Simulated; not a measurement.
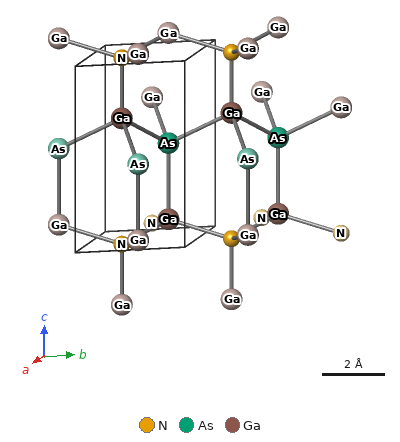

*The input geometry (ball-and-stick view of the cell of the calculation, repeated 1 × 2 × 1, seen slightly off an axis; neighbours outside the cell are drawn fainter).*

Near neighbours in the crystal (not all of them lie inside the picture): N has 4 Ga at 2.00 to 2.19 Å; As has 4 Ga at 2.40 to 2.52 Å; Ga has 3 As at 2.40 Å and 1 N at 2.00 Å; Ga has 1 As at 2.52 Å and 3 N at 2.19 Å.

**Single-point calculation, with input and output: Ga2AsN**

System: Ga2AsN (4 atoms in the cell).
Method: DFT, PBE, plane waves, PAW, no spin polarisation.

The structure was built on a prototype by a generator; it need not be a known phase. The geometry comes from this level: r2SCAN (a point of a series of volumes). It belongs to a series of runs on one base structure; here: volume +8%. Figures and captions count atoms from 1; the log counts them from 0 in places.

Input:
```yaml
crystal:
  lattice:
    - [3.6761332357, 0.0, 0.0]
    - [-1.8380666178, 3.1836247698, 0.0]
    - [0.0, 0.0, 6.1605735975]
  atoms:
    - { symbol: "N", position: [0.6666666667, 0.3333333333, -0.0015673838] }
    - { symbol: As, position: [0.3333333333, 0.6666666667, 0.4933170946] }
    - { symbol: Ga, position: [0.6666666667, 0.3333333333, 0.6736064394] }
    - { symbol: Ga, position: [0.3333333333, 0.6666666667, 0.0846438497] }
kpoints:
  mp_grid: { grid: [6, 6, 2] }
hamiltonian:
  xc: pbe
scf:
  occupations: { method: fermi_dirac, width: 0.02 }
  n_extra_bands: 5
output:
  forces: true
  stress: true
  eigenvalues: true
basis:
  ecutwfc: 260
```

Machine: 2 threads of Arm Neoverse V1, 24 GiB of memory available, shared host.

Launch command:
```bash
dft run input.yaml --threads 2 --pin off --max-ram 2764MiB --backend cpu --events-out ev --progress --plain --runs-dir out
```

Log:
```
Warning: basis.ecutwfc = 260 eV is below the records' recommended 420 eV, and the density's cutoff is lower with it unless basis.ecutrho_ratio is high enough to keep the records' density cutoff: compare with a run at a higher cutoff
scf.n_extra_bands = 5 over 23 filled bands (N_el = 46.0): the run solves 28 bands
Engine: dft, aarch64-unknown-linux-gnu
Pseudopotentials: kind: paw
Pseudopotential: N, paw, valence charge 5, recommended cutoff 420 eV (normal), N.paw
Pseudopotential: As, paw, valence charge 15, recommended cutoff 420 eV (normal), As.paw
Pseudopotential: Ga, paw, valence charge 13, recommended cutoff 420 eV (normal), Ga.paw
Functional definition: PBE
  parameter kappa = 0.804
  parameter beta = 0.06672455060314922
  exchange = pbe_x(kappa = kappa, mu = beta*pi^2/3)
  correlation = pbe_c(beta = beta)
Crystal: 4 atoms, lattice volume = 72.100 Å³
Basis set: ecut = 260 eV, 701 PW (Γ), exchange–correlation on 40×40×72 points (8 copies of the dense FFT grid, shifted against one another)
Bands: 28, of which v1, the nominal top of the filled ones, is band 23 counted from 1 (22 counted from 0)
Symmetry: 6 space group operations
Space group: P3m1 (ITA 156), of the structure as read, at distance tolerance 4.2e-5 Å
k-points: 14 of 72 (time reversal used)
Non-local potential: N, projectors of the file, l = 0: 2, l = 1: 2, l = 2: 1
Non-local potential: As, projectors of the file, l = 0: 2, l = 1: 2, l = 2: 3, l = 3: 1
Non-local potential: Ga, projectors of the file, l = 0: 2, l = 1: 2, l = 2: 3, l = 3: 1
PAW form: soft (Blöchl's): semilocal exchange-correlation on the pseudo side does not see the compensation charge
PAW one-centre angular grid: N, 110 points (default); XC on 64 Gauss nodes
PAW one-centre angular grid: As, 590 points (default); XC on 64 Gauss nodes
PAW one-centre angular grid: Ga, 590 points (default); XC on 64 Gauss nodes
Initial density: superposition of atomic densities (neutral atoms: chi_scale 0, normalization atom), corrected by the library's trained network
Initial wavefunctions: pseudopotential atomic-orbital guess
Functional: x = pbe(κ = 0.804, μ = 0.2195149727645171), c = pbe(β = 0.06672455060314922)
SCF iter   1: F=—  HF=-12803.799114 eV  |F-HF|=—  |Δ(HF+E_count)|=         —  Δρ=1.55e-2  dr2=1.10e-1  ethr=1.77e-3  ⟨swp⟩=5.2  Hψ=1416  notcnv=0
preconditioner: auto → LDOS  [insulator: Δε(μ)=0.117 eV  Ē_g=14.810 eV  σ=0.020 eV  W_gap=0.54  n_scr=22 (ndim 8)  ℏωp=26.2 eV  f_vac=0.048  D(μ)=2.45/eV (n_scr^D=22)  ε∞_Penn≈4.1  β→1.0]
SCF iter   2: F=—  HF=-12803.822012 eV  |F-HF|=—  |Δ(HF+E_count)|=   2.29e-2  Δρ=2.37e-2  dr2=2.39e-1  ethr=2.39e-4  ⟨swp⟩=3.7  Hψ=1040  notcnv=0  defer=11
SCF iter   3: F=—  HF=-12803.580144 eV  |F-HF|=—  |Δ(HF+E_count)|=   2.42e-1  Δρ=3.26e-3  dr2=7.83e-3  ethr=2.39e-4  ⟨swp⟩=2.1  Hψ=763  notcnv=0  defer=11
SCF iter   4: F=—  HF=-12803.576633 eV  |F-HF|=—  |Δ(HF+E_count)|=   3.51e-3  Δρ=1.39e-3  dr2=1.64e-3  ethr=1.70e-5  ⟨swp⟩=2.0  Hψ=692  notcnv=0  defer=11
SCF iter   5: F=—  HF=-12803.576393 eV  |F-HF|=—  |Δ(HF+E_count)|=   2.39e-4  Δρ=7.75e-4  dr2=5.91e-4  ethr=3.56e-6  ⟨swp⟩=2.0  Hψ=686  notcnv=0  defer=11
SCF iter   6: F=—  HF=-12803.576322 eV  |F-HF|=—  |Δ(HF+E_count)|=   7.13e-5  Δρ=1.36e-4  dr2=9.57e-6  ethr=1.28e-6  ⟨swp⟩=2.4  Hψ=523  notcnv=0  defer=11
SCF iter   7: F=—  HF=-12803.576300 eV  |F-HF|=—  |Δ(HF+E_count)|=   2.22e-5  Δρ=4.50e-5  dr2=2.01e-6  ethr=2.08e-8  ⟨swp⟩=2.0  Hψ=642  notcnv=0  defer=11
SCF iter   8: F=—  HF=-12803.576299 eV  |F-HF|=—  |Δ(HF+E_count)|=   6.40e-7  Δρ=1.15e-5  dr2=1.99e-7  ethr=4.37e-9  ⟨swp⟩=2.0  Hψ=546  notcnv=0  defer=11
SCF iter   9: F=-12803.576299 eV  HF=-12803.576299 eV  |F-HF|=1.96e-8  |Δ(HF+E_count)|=   2.40e-8  Δρ=3.86e-6  dr2=2.18e-8  ethr=2.17e-10  ⟨swp⟩=7.1  Hψ=1304  notcnv=0
SCF 1 converged in 9 iterations: F = -12803.576299 eV  dr2 = 2.18e-8
  greatest PAW one-centre occupation: 0.999 electrons in one spin orbital (limit 2), on the As atom at site 1 (counted from 0), in its partial waves of l = 2
SCF converged after 9 iterations
Free energy (F): -12803.576299 eV
Harris-Foulkes:  -12803.576299 eV  (|F-HF|=1.96e-8)
Internal energy: -12803.572549 eV  (E = F + TS)
E sigma→0 (E₀):  -12803.574424 eV
Entropy (-TS):   -0.003750 eV (-0.937 meV/atom)
Fermi energy:    8.539566 eV
--- Per-component energies (eV) ---
  E_band       = -376.083027
  E_kinetic    = 461.792681
  E_local      = -6032.615988  (includes V_loc(G=0)·N_el)
  E_nonlocal   = 257.716379
  E_hartree    = 2944.337072
  E_xc         = -275.375086
  E_vxc        = -268.893374  (∫ρ·V_xc dr)
  E_paw        = -5973.407453  (= ΣΔE_a)
  E_vpaw       = -682.724111  (= ΣTr[D̂ρ^β])
  E_aug_tail   = -0.035263  (compensation charges beyond the density's cutoff)
  E_ewald      = -4185.984891
  E_smearing   = -0.003750  (= −TS)
  E_closure    = -0.000000  (closes the sum)
  Σ components = -12803.576299   (vs F -12803.576299, Δ=0.00e0)
--- Forces (eV/Å), atoms counted from 1 ---
  atom   1  N     -0.00000000    -0.00000000    -0.09266352
  atom   2  As     0.00000000     0.00000000    -0.02508783
  atom   3  Ga    -0.00000000    -0.00000000     0.31634154
  atom   4  Ga    -0.00000000     0.00000000    -0.19861336
  max |Σ_I F_I| component: 2.32e-5 eV/Å
--- Stress (GPa, compression-positive) ---
       -3.872673       0.000000       0.000000
        0.000000      -3.872673       0.000000
        0.000000       0.000000      -3.029649
  P = ⅓ Tr σ = -3.5917 GPa (-35.917 kbar)
--- Band table (eV; the first three rows and the last of 14) ---
  k-point 0: bands = ["-27.2856", "-27.2856", "-27.2819", "-27.2597", "-27.2597", "-7.7039", "-7.4147", "-7.4147", "-7.3700", "-7.3700", "-7.2245", "-7.0090", "-7.0090", "-6.8976", "-6.8976", "-6.1802", "-3.6320", "1.3708", "6.1256", "6.1256", "6.7160", "7.2142", "9.0216", "9.0216", "11.3988", "13.6028", "13.6028", "14.0797"]
  k-point 1: bands = ["-27.2734", "-27.2727", "-27.2727", "-27.2511", "-27.2511", "-7.7039", "-7.3902", "-7.3902", "-7.3492", "-7.3492", "-7.1844", "-6.9923", "-6.9923", "-6.8745", "-6.8745", "-6.0321", "-4.0906", "3.2556", "3.8575", "6.1974", "6.1974", "8.7100", "8.9060", "8.9060", "12.1003", "12.1761", "14.0090", "14.0090"]
  k-point 2: bands = ["-27.2772", "-27.2766", "-27.2748", "-27.2490", "-27.2460", "-7.7083", "-7.4231", "-7.3921", "-7.3574", "-7.3367", "-7.1473", "-7.0106", "-6.9726", "-6.8912", "-6.8833", "-5.9685", "-3.3497", "1.5997", "4.5047", "5.8598", "6.5877", "7.0342", "8.5168", "8.5183", "11.9830", "13.2482", "14.1510", "14.2490"]
  k-point 13: bands = ["-27.2875", "-27.2699", "-27.2685", "-27.2492", "-27.2490", "-7.7635", "-7.4592", "-7.3842", "-7.3555", "-7.3179", "-7.0672", "-7.0314", "-6.9541", "-6.8909", "-6.8905", "-5.0662", "-1.7789", "1.6058", "1.8915", "3.8902", "4.6860", "5.7644", "6.7868", "10.7721", "10.9880", "12.1829", "12.7684", "14.5529"]
```

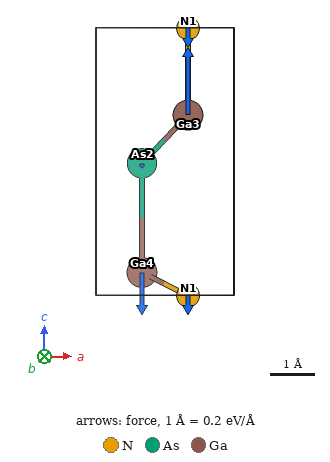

*Forces on the atoms as blue arrows (ball-and-stick view of the cell of the calculation, along the b axis; atoms are numbered from 1 in the order of the input).*

The largest act on Ga3 (0.32 eV/Å); Ga4 (0.20 eV/Å). 

Results in brief:

- outcome: converged
- space group (tolerance 0.01 Å): P3m1 (156)
- electrons treated: 46
- free energy: −12803.5763 eV
- Fermi energy: 8.540 eV
- band gap: none (metallic)
- pressure: −3.59 GPa
- largest force (length of the vector): 0.316 eV/Å
- wall time: 1.2 s (CPU time 2.1 s)
- peak memory: 0.28 GiB

Notes:

The program warns: the cutoff is below the recommended one. The k-point mesh is coarse for a cell of this size, so the results may not be converged.
